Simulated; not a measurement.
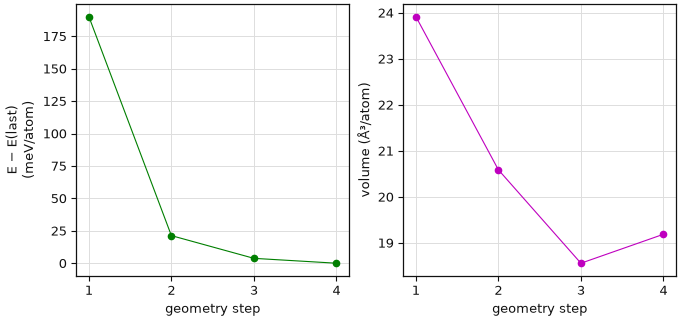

History of a geometry optimisation. The run: Ge (Pm-3m, 1 atom in the cell), by DFT r2SCAN, scalar-relativistic, plane waves, PAW; cutoff 500 eV, 6×6×6 k-mesh, Gaussian smearing of 0.1 eV. Atoms and cell relax. A closing SCF on a freshly chosen basis isn't drawn.

The optimisation met its thresholds at geometry 4, counting the start as the first. The energy fell by about 190 meV/atom from the first step to the last. All forces vanish by symmetry, so only the cell moves. The volume shrinks from 23.9 to 19.2 Å³ per atom (−20 %), overshooting to 18.6 at step 3.

Run time: the r2SCAN cell relaxation behind this took 4 s on one thread (processor not recorded). The program was a development build.
